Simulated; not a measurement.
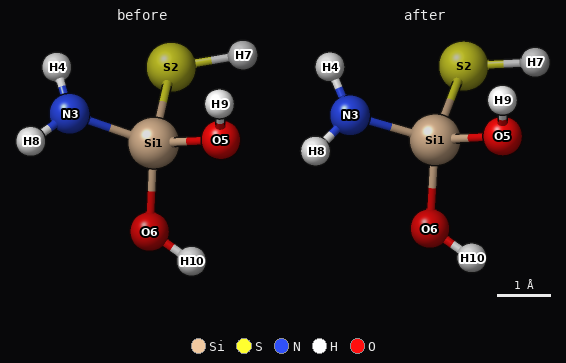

The structure of SiNH₅SO₂ before (left) and after (right) a relaxation, at one scale.

A ball-and-stick model, seen at a tilt.

The run was meant to prepare an end point of a later path (reaction) calculation, from a guessed geometry; whether the relaxed structure still is that end point isn't judged here.

The calculation used an electronic-structure code, RKS BLYP/6-31G. Settings: no spin polarisation; force threshold 0.03 eV/Å; at most 50 steps.

### Summarise the run.

The largest move after the best rigid fit is that of H4, 0.33 Å. By element the largest moves are H 0.33 Å, S 0.22 Å, O 0.08 Å, Si 0.08 Å, N 0.06 Å. Some distances before and after: Si1–S2 2.189 → 2.264 Å, N3–H4 1.021 → 1.016 Å, S2–H7 1.395 → 1.391 Å. Among the angles between lasting bonds that change: Si1–N3–H4 113.6° → 123.0°, S2–Si1–N3 95.4° → 104.4°, Si1–N3–H8 127.3° → 121.1°. Over 6 geometry steps the energy falls by 14.7 kJ/mol. Largest force component: 1.3 eV/Å at the start, 0.022 eV/Å at the end. The run took 44 s on 1 thread of AMD EPYC 7R43 64-Core Processor (Zen 3), with other jobs on the host, peak memory 0.17 GiB.
